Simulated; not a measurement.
**Geometry relaxation of Si$_{8}$Cl (part 1 of 2)**

The run: geometry relaxation of Si$_{8}$Cl (slab, 9 atoms in the cell). Method and program: DFT PBE+D3(BJ), scalar-relativistic, plane waves, PAW, PAW set soft_1, spin-polarised.

The input holds or restrains some coordinates. Forces given for the steps count only the free coordinates. Figures and captions count atoms from 1; the log counts them from 0 in places.

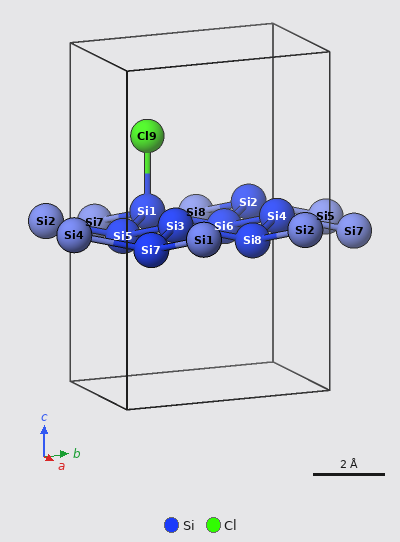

Fig. 1: The starting structure (ball-and-stick view of the cell of the calculation, with the vacuum cut short, seen slightly off an axis; neighbours outside the cell are drawn fainter; atoms are numbered from 1 in the order of the input). An atom can appear more than once, as a periodic image.

The input:
```yaml
crystal:
  lattice:
    - [7.6950509528, 0.0, 0.0]
    - [-3.8475254764, 6.6641096085, 0.0]
    - [0.0, 0.0, 15.9707979125]
  atoms:
    - { symbol: Si, position: [0.1666666667, 0.3333333333, 0.2799357889] }
    - { symbol: Si, position: [0.1666666667, 0.8333333333, 0.2799357889] }
    - { symbol: Si, position: [0.6666666667, 0.3333333333, 0.2799357889] }
    - { symbol: Si, position: [0.6666666667, 0.8333333333, 0.2799357889] }
    - { symbol: Si, position: [0.3333333333, 0.1666666667, 0.2504571169] }
    - { symbol: Si, position: [0.3333333333, 0.6666666667, 0.2504571169] }
    - { symbol: Si, position: [0.8333333333, 0.1666666667, 0.2504571169] }
    - { symbol: Si, position: [0.8333333333, 0.6666666667, 0.2504571169] }
    - { symbol: Cl, position: [0.1666666667, 0.3333333333, 0.4139303464], spin: 1.0 }
basis:
  ecutwfc: 420
kpoints:
  mp_grid: { grid: [6, 6, 1] }
hamiltonian:
  xc: pbe
  pseudopotentials: { kind: paw, paw: { folder: soft_1 } }
  dispersion: d3bj
scf:
  occupations: { method: gaussian, width: 0.1 }
output:
  forces: true
  eigenvalues: true
  populations: true
magnetization:
  spin_polarized: true
relax:
  adjacent_minimum: "off"
  f_tol: 0.025
  max_steps: 16
  constraints: [{ sites: [0, 1, 2, 3, 4, 5, 6, 7] }, { sites: [8], fix: xy }]
efield:
  axis: 3
  dipole_correction: true
  ramp_width: 0.04
```

Run as:
```bash
dft run input.yaml --threads 1 --pin off --max-ram 3072MiB --backend cpu --events-out ev --progress --plain --runs-dir out
```

Output:
```
Engine: dft, aarch64-unknown-linux-gnu
Pseudopotentials: kind: paw
Pseudopotential: Si, paw, valence charge 4, recommended cutoff 420 eV (normal), [file]
Pseudopotential: Cl, paw, valence charge 7, recommended cutoff 420 eV (normal), [file]
Functional definition: PBE
  parameter kappa = 0.804
  parameter beta = 0.06672455060314922
  exchange = pbe_x(kappa = kappa, mu = beta*pi^2/3)
  correlation = pbe_c(beta = beta)
Crystal: 9 atoms, lattice volume = 818.993 Å³
Basis set: ecut = 420 eV, 15995 PW (Γ), exchange–correlation on 108×108×216 points (8 copies of the dense FFT grid, shifted against one another)
Bands: 29, of which v1, the nominal top of the filled ones, is band 20 counted from 1 (19 counted from 0)
Symmetry: 6 space group operations
k-points: 7 of 36 (time reversal used)
Non-local potential: Si, projectors of the file, l = 0: 2, l = 1: 2, l = 2: 1
Non-local potential: Cl, projectors of the file, l = 0: 2, l = 1: 2, l = 2: 1
PAW form: soft (Blöchl's): semilocal exchange-correlation on the pseudo side does not see the compensation charge
PAW one-centre angular grid: Si, 110 points (default); XC on 64 Gauss nodes
PAW one-centre angular grid: Cl, 110 points (default); XC on 64 Gauss nodes
Initial density: superposition of atomic densities (neutral atoms: chi_scale 0, normalization atom)
Starting moments: Σ|m| = 1 μB on 1 of 9 sites
Initial wavefunctions: pseudopotential atomic-orbital guess
Functional: x = pbe(κ = 0.804, μ = 0.2195149727645171), c = pbe(β = 0.06672455060314922)
SCF iter   1: F=—  HF=-6164.818725 eV  |F-HF|=—  |Δ(HF+E_count)|=         —  Δρ=1.28e-2 (↑1.11e-2 ↓1.28e-2)  dr2=4.14e0  dr2_m=2.18e-1  M=0.174 μB ∫|m|=0.258 μB  β_m=0.30  ethr=3.10e-3  p=0.000 e·Å  D=6.97e-8 V/Å  ΔV_dip=-0.00 eV  dr2_dipole=2.23e-2  V_vac-E_F(+/−)=6.05/6.05 eV  ⟨swp⟩=14.7  Hψ=3300  notcnv=0
efield: sawtooth ramp at fractional position 0.8122 (placed from the atoms, in the widest stretch of the axis that holds none; the zero of the levels goes with the place), width 0.0400; the density the first Hamiltonian is built on has a dipole p = 0.000 e·Å; the dipole correction subtracts the counter field D = 6.97e-8 V/Å, which shifts the + side's vacuum level by -0.00 eV against the − side's; the planar-averaged density in the ramp window peaks in size at 1.2e-7 e/Å³
preconditioner: auto → LDOS  [metal: Δε(μ)=0.054 eV  Ē_g=7.381 eV  σ=0.100 eV  W_gap=0.30  n_scr=56 (ndim 8)  ℏωp=7.9 eV  f_vac=0.617  D(μ)=6.18/eV (n_scr^D=22)]
spin=Collinear: LDOS preconditioning applied to the charge; magnetization (m = ρ↑ − ρ↓) channel mixes plain (no charge-response kernel on spin).
SCF iter   2: F=—  HF=-6164.177715 eV  |F-HF|=—  |Δ(HF+E_count)|=   6.41e-1  Δρ=8.78e-3 (↑7.50e-3 ↓8.78e-3)  dr2=1.88e0  dr2_m=1.15e-1  M=0.167 μB ∫|m|=0.236 μB  β_m=0.30  ethr=3.10e-3  p=0.008 e·Å  D=1.79e-3 V/Å  ΔV_dip=-0.03 eV  dr2_dipole=2.98e-2  V_vac-E_F(+/−)=5.73/5.76 eV  ⟨swp⟩=2.9  Hψ=769  notcnv=0  defer=15  κ⁻¹=1.0e0(r=1)
SCF iter   3: F=—  HF=-6163.679547 eV  |F-HF|=—  |Δ(HF+E_count)|=   4.98e-1  Δρ=3.55e-3 (↑2.83e-3 ↓3.55e-3)  dr2=1.41e-1  dr2_m=6.01e-2  M=0.163 μB ∫|m|=0.224 μB  β_m=0.30  ethr=3.10e-3  p=-0.011 e·Å  D=-2.36e-3 V/Å  ΔV_dip=0.04 eV  dr2_dipole=2.53e-2  V_vac-E_F(+/−)=5.20/5.16 eV  ⟨swp⟩=3.0  Hψ=870  notcnv=0  defer=15  κ⁻¹=4.9e-3(r=2)
SCF iter   4: F=—  HF=-6163.713107 eV  |F-HF|=—  |Δ(HF+E_count)|=   3.36e-2  Δρ=2.42e-3 (↑1.85e-3 ↓2.42e-3)  dr2=3.49e-2  dr2_m=3.19e-2  M=0.167 μB ∫|m|=0.222 μB  β_m=0.30  ethr=3.62e-4  p=-0.075 e·Å  D=-1.65e-2 V/Å  ΔV_dip=0.26 eV  dr2_dipole=5.23e-3  V_vac-E_F(+/−)=5.27/5.00 eV  ⟨swp⟩=3.1  Hψ=859  notcnv=0  defer=32  κ⁻¹=5.5e-4(r=3)
SCF iter   5: F=—  HF=-6163.724997 eV  |F-HF|=—  |Δ(HF+E_count)|=   1.19e-2  Δρ=1.72e-3 (↑1.47e-3 ↓1.72e-3)  dr2=1.08e-2  dr2_m=1.70e-2  M=0.172 μB ∫|m|=0.222 μB  β_m=0.30  ethr=8.95e-5  p=-0.108 e·Å  D=-2.40e-2 V/Å  ΔV_dip=0.38 eV  dr2_dipole=1.09e-3  V_vac-E_F(+/−)=5.24/4.85 eV  ⟨swp⟩=2.6  Hψ=608  notcnv=0  defer=32  κ⁻¹=3.2e-4(r=4)
SCF iter   6: F=—  HF=-6163.731828 eV  |F-HF|=—  |Δ(HF+E_count)|=   6.83e-3  Δρ=1.23e-3 (↑9.97e-4 ↓1.23e-3)  dr2=3.35e-3  dr2_m=9.14e-3  M=0.178 μB ∫|m|=0.225 μB  β_m=0.30  ethr=2.76e-5  p=-0.128 e·Å  D=-2.83e-2 V/Å  ΔV_dip=0.45 eV  dr2_dipole=3.50e-4  V_vac-E_F(+/−)=5.28/4.83 eV  ⟨swp⟩=2.4  Hψ=619  notcnv=0  defer=32  κ⁻¹=7.3e-5(r=5)
SCF iter   7: F=—  HF=-6163.734359 eV  |F-HF|=—  |Δ(HF+E_count)|=   2.53e-3  Δρ=8.27e-4 (↑8.10e-4 ↓8.27e-4)  dr2=3.20e-4  dr2_m=4.94e-3  M=0.186 μB ∫|m|=0.232 μB  β_m=1.01  ethr=8.59e-6  p=-0.149 e·Å  D=-3.30e-2 V/Å  ΔV_dip=0.53 eV  dr2_dipole=4.18e-7  V_vac-E_F(+/−)=5.28/4.76 eV  ⟨swp⟩=2.4  Hψ=666  notcnv=0  defer=32
Mixer restart at iter 7: flushing history
spin-set hold released at iteration 7 (site moments contracting): the magnetisation degrees of freedom join the quasi-Newton model from the next iteration; the mixer history was flushed
SCF iter   8: F=—  HF=-6163.739163 eV  |F-HF|=—  |Δ(HF+E_count)|=   4.80e-3  Δρ=1.72e-4 (↑1.46e-4 ↓1.72e-4)  dr2=1.89e-4  dr2_m=1.43e-4  M=0.217 μB ∫|m|=0.263 μB  β_m=0.33  ethr=8.20e-7  p=-0.150 e·Å  D=-3.31e-2 V/Å  ΔV_dip=0.53 eV  dr2_dipole=5.46e-7  V_vac-E_F(+/−)=5.29/4.76 eV  ⟨swp⟩=3.3  Hψ=839  notcnv=0  defer=32
density mixer auto → msr1: a metal under ldos (density of states about μ 0.40 of a free-electron gas's, 56 screened modes)
SCF iter   9: F=—  HF=-6163.739455 eV  |F-HF|=—  |Δ(HF+E_count)|=   2.92e-4  Δρ=1.30e-4 (↑1.14e-4 ↓1.30e-4)  dr2=1.03e-4  dr2_m=8.82e-5  M=0.236 μB ∫|m|=0.285 μB  β_m=0.66  ethr=4.85e-7  p=-0.150 e·Å  D=-3.31e-2 V/Å  ΔV_dip=0.53 eV  dr2_dipole=3.97e-7  V_vac-E_F(+/−)=5.29/4.76 eV  ⟨swp⟩=2.0  Hψ=570  notcnv=0  defer=32
SCF iter  10: F=—  HF=-6163.740272 eV  |F-HF|=—  |Δ(HF+E_count)|=   8.17e-4  Δρ=1.32e-4 (↑1.24e-4 ↓1.32e-4)  dr2=8.79e-6  dr2_m=1.22e-4  M=0.305 μB ∫|m|=0.370 μB  β_m=0.83  ethr=2.65e-7  p=-0.151 e·Å  D=-3.33e-2 V/Å  ΔV_dip=0.53 eV  dr2_dipole=1.87e-7  V_vac-E_F(+/−)=5.29/4.76 eV  ⟨swp⟩=3.4  Hψ=892  notcnv=0  defer=32
SCF iter  11: F=—  HF=-6163.740705 eV  |F-HF|=—  |Δ(HF+E_count)|=   4.33e-4  Δρ=1.43e-4 (↑1.37e-4 ↓1.43e-4)  dr2=8.77e-6  dr2_m=1.47e-4  M=0.339 μB ∫|m|=0.412 μB  β_m=0.83  ethr=2.25e-8  p=-0.151 e·Å  D=-3.33e-2 V/Å  ΔV_dip=0.53 eV  dr2_dipole=9.63e-8  V_vac-E_F(+/−)=5.29/4.76 eV  ⟨swp⟩=18.3  Hψ=2941  notcnv=0
SCF iter  12: F=-6163.744116 eV  HF=-6163.743455 eV  |F-HF|=6.61e-4  |Δ(HF+E_count)|=   2.75e-3  Δρ=1.92e-4 (↑1.88e-4 ↓1.92e-4)  dr2=1.10e-4  dr2_m=2.65e-4  M=0.506 μB ∫|m|=0.621 μB  β_m=0.69  ethr=2.25e-8  p=-0.151 e·Å  D=-3.33e-2 V/Å  ΔV_dip=0.53 eV  dr2_dipole=1.59e-9  V_vac-E_F(+/−)=5.29/4.76 eV  ⟨swp⟩=13.9  Hψ=2883  notcnv=0  recentre
SCF iter  13: F=-6163.744293 eV  HF=-6163.743600 eV  |F-HF|=6.93e-4  |Δ(HF+E_count)|=   1.45e-4  Δρ=1.92e-4 (↑1.89e-4 ↓1.92e-4)  dr2=8.03e-5  dr2_m=2.68e-4  M=0.513 μB ∫|m|=0.630 μB  β_m=0.55  ethr=2.25e-8  p=-0.151 e·Å  D=-3.33e-2 V/Å  ΔV_dip=0.53 eV  dr2_dipole=5.67e-9  V_vac-E_F(+/−)=5.29/4.76 eV  ⟨swp⟩=2.4  Hψ=645  notcnv=0
SCF iter  14: F=-6163.748203 eV  HF=-6163.747536 eV  |F-HF|=6.68e-4  |Δ(HF+E_count)|=   3.94e-3  Δρ=1.92e-4 (↑1.85e-4 ↓1.92e-4)  dr2=9.90e-5  dr2_m=2.61e-4  M=0.685 μB ∫|m|=0.861 μB  β_m=0.16  ethr=2.25e-8  p=-0.151 e·Å  D=-3.34e-2 V/Å  ΔV_dip=0.53 eV  dr2_dipole=3.73e-8  V_vac-E_F(+/−)=5.28/4.75 eV  ⟨swp⟩=4.8  Hψ=1211  notcnv=0
SCF iter  15: F=-6163.750383 eV  HF=-6163.750007 eV  |F-HF|=3.77e-4  |Δ(HF+E_count)|=   2.47e-3  Δρ=1.41e-4 (↑1.26e-4 ↓1.41e-4)  dr2=1.43e-5  dr2_m=1.33e-4  M=0.778 μB ∫|m|=1.009 μB  β_m=0.99  ethr=2.25e-8  p=-0.151 e·Å  D=-3.35e-2 V/Å  ΔV_dip=0.53 eV  dr2_dipole=8.49e-7  V_vac-E_F(+/−)=5.28/4.74 eV  ⟨swp⟩=10.6  Hψ=2954  notcnv=0
SCF iter  16: F=-6163.750725 eV  HF=-6163.749553 eV  |F-HF|=1.17e-3  |Δ(HF+E_count)|=   4.53e-4  Δρ=2.55e-4 (↑2.46e-4 ↓2.55e-4)  dr2=6.96e-5  dr2_m=4.67e-4  M=0.915 μB ∫|m|=1.293 μB  β_m=0.74  ethr=2.25e-8  p=-0.152 e·Å  D=-3.35e-2 V/Å  ΔV_dip=0.54 eV  dr2_dipole=8.43e-7  V_vac-E_F(+/−)=5.25/4.71 eV  ⟨swp⟩=15.7  Hψ=3279  notcnv=0
SCF iter  17: F=-6163.751112 eV  HF=-6163.750964 eV  |F-HF|=1.49e-4  |Δ(HF+E_count)|=   1.41e-3  Δρ=9.84e-5 (↑9.63e-5 ↓9.84e-5)  dr2=4.61e-5  dr2_m=6.69e-5  M=0.816 μB ∫|m|=1.085 μB  β_m=0.87  ethr=2.25e-8  p=-0.151 e·Å  D=-3.33e-2 V/Å  ΔV_dip=0.53 eV  dr2_dipole=1.32e-6  V_vac-E_F(+/−)=5.27/4.74 eV  ⟨swp⟩=5.5  Hψ=1387  notcnv=0
SCF iter  18: F=-6163.741442 eV  HF=-6163.740969 eV  |F-HF|=4.74e-4  |Δ(HF+E_count)|=   9.99e-3  Δρ=1.58e-4 (↑1.56e-4 ↓1.58e-4)  dr2=2.61e-5  dr2_m=1.84e-4  M=0.355 μB ∫|m|=0.442 μB  β_m=0.87  ethr=2.25e-8  p=-0.151 e·Å  D=-3.33e-2 V/Å  ΔV_dip=0.53 eV  dr2_dipole=1.22e-7  V_vac-E_F(+/−)=5.30/4.76 eV  ⟨swp⟩=5.9  Hψ=1578  notcnv=0  recentre
SCF iter  19: F=-6163.751360 eV  HF=-6163.751165 eV  |F-HF|=1.95e-4  |Δ(HF+E_count)|=   1.02e-2  Δρ=1.06e-4 (↑9.75e-5 ↓1.06e-4)  dr2=2.20e-5  dr2_m=7.66e-5  M=0.890 μB ∫|m|=1.239 μB  β_m=0.58  ethr=2.25e-8  p=-0.152 e·Å  D=-3.36e-2 V/Å  ΔV_dip=0.54 eV  dr2_dipole=1.59e-7  V_vac-E_F(+/−)=5.26/4.72 eV  ⟨swp⟩=16.1  Hψ=3374  notcnv=0
SCF iter  20: F=-6163.747953 eV  HF=-6163.743931 eV  |F-HF|=4.02e-3  |Δ(HF+E_count)|=   7.23e-3  Δρ=4.56e-4 (↑4.46e-4 ↓4.56e-4)  dr2=1.73e-4  dr2_m=1.52e-3  M=0.953 μB ∫|m|=1.434 μB  β_m=0.94  ethr=2.25e-8  p=-0.152 e·Å  D=-3.37e-2 V/Å  ΔV_dip=0.54 eV  dr2_dipole=2.06e-7  V_vac-E_F(+/−)=5.23/4.69 eV  ⟨swp⟩=5.6  Hψ=1486  notcnv=0  recentre
SCF iter  21: F=-6163.751423 eV  HF=-6163.751364 eV  |F-HF|=5.89e-5  |Δ(HF+E_count)|=   7.43e-3  Δρ=5.70e-5 (↑5.70e-5 ↓5.32e-5)  dr2=3.03e-6  dr2_m=2.26e-5  M=0.839 μB ∫|m|=1.133 μB  β_m=0.89  ethr=2.25e-8  p=-0.152 e·Å  D=-3.35e-2 V/Å  ΔV_dip=0.54 eV  dr2_dipole=1.31e-7  V_vac-E_F(+/−)=5.27/4.73 eV  ⟨swp⟩=6.0  Hψ=1472  notcnv=0
SCF iter  22: F=-6163.751078 eV  HF=-6163.750685 eV  |F-HF|=3.93e-4  |Δ(HF+E_count)|=   6.79e-4  Δρ=1.46e-4 (↑1.44e-4 ↓1.46e-4)  dr2=3.52e-5  dr2_m=1.55e-4  M=0.902 μB ∫|m|=1.278 μB  β_m=0.89  ethr=7.77e-9  p=-0.152 e·Å  D=-3.36e-2 V/Å  ΔV_dip=0.54 eV  dr2_dipole=1.43e-8  V_vac-E_F(+/−)=5.25/4.72 eV  ⟨swp⟩=12.4  Hψ=2821  notcnv=0  recentre
SCF iter  23: F=-6163.751481 eV  HF=-6163.751448 eV  |F-HF|=3.29e-5  |Δ(HF+E_count)|=   7.64e-4  Δρ=4.22e-5 (↑4.22e-5 ↓4.02e-5)  dr2=1.73e-6  dr2_m=1.25e-5  M=0.846 μB ∫|m|=1.148 μB  β_m=0.68  ethr=7.77e-9  p=-0.152 e·Å  D=-3.35e-2 V/Å  ΔV_dip=0.53 eV  dr2_dipole=3.02e-9  V_vac-E_F(+/−)=5.27/4.73 eV  ⟨swp⟩=9.2  Hψ=2956  notcnv=0
SCF iter  24: F=-6163.751530 eV  HF=-6163.751522 eV  |F-HF|=8.21e-6  |Δ(HF+E_count)|=   7.34e-5  Δρ=2.10e-5 (↑2.10e-5 ↓2.01e-5)  dr2=3.84e-7  dr2_m=3.13e-6  M=0.855 μB ∫|m|=1.168 μB  β_m=0.74  ethr=4.43e-9  p=-0.152 e·Å  D=-3.35e-2 V/Å  ΔV_dip=0.53 eV  dr2_dipole=7.91e-9  V_vac-E_F(+/−)=5.27/4.73 eV  ⟨swp⟩=8.8  Hψ=2144  notcnv=0
SCF iter  25: F=-6163.751544 eV  HF=-6163.751544 eV  |F-HF|=3.72e-7  |Δ(HF+E_count)|=   2.18e-5  Δρ=4.40e-6 (↑4.40e-6 ↓4.28e-6)  dr2=1.22e-8  dr2_m=1.40e-7  M=0.862 μB ∫|m|=1.182 μB  β_m=0.87  ethr=9.83e-10  p=-0.152 e·Å  D=-3.35e-2 V/Å  ΔV_dip=0.54 eV  dr2_dipole=2.09e-10  V_vac-E_F(+/−)=5.26/4.73 eV  ⟨swp⟩=8.4  Hψ=1994  notcnv=0
SCF iter  26: F=-6163.751545 eV  HF=-6163.751545 eV  |F-HF|=5.55e-9  |Δ(HF+E_count)|=   9.53e-7  Δρ=5.22e-7 (↑5.08e-7 ↓5.22e-7)  dr2=6.54e-10  dr2_m=1.95e-9  M=0.863 μB ∫|m|=1.186 μB  ethr=3.14e-11  p=-0.152 e·Å  D=-3.35e-2 V/Å  ΔV_dip=0.54 eV  dr2_dipole=1.57e-11  V_vac-E_F(+/−)=5.26/4.73 eV  ⟨swp⟩=6.1  Hψ=1553  notcnv=0
at 5 of the mixer's solves, the last at iteration 16, it left a direction of its history that read negative out of its fit and stepped the other way along it
SCF 1 converged in 26 iterations: F = -6163.751545 eV  dr2 = 6.54e-10
  greatest PAW one-centre occupation: 0.909 electrons in one spin orbital (limit 2), on the Cl atom at site 8 (counted from 0), in its partial waves of l = 0
relax step   1: F+E_penalty+E_count = -6163.75154452 eV  Δ(F+E_penalty+E_count) = +0.000e0 eV  max|allowed force component| = 7.178e-2 eV/Å  Δτ_max = 0.0000 Å  (26 SCF iters, dr2 threshold 1.56e-5 eV, accepted)
Initial density: handed on by an earlier stage of this run
Starting moments: Σ|m| = 1 μB on 1 of 9 sites; this step starts from the density that it was given
Initial wavefunctions: those handed on with the density
iter 1 solved again at ethr=1.57e-7 eV; its pass at ethr=3.10e-3 eV (dr2=6.14e-5 eV) is discarded
```

Run time: the PBE+D3(BJ) relaxation behind this (9 atoms in its input) needed 3.1 min on one thread of Arm Neoverse V2, with a peak memory of 0.91 GiB. The host was shared with other jobs. The program was a development build.
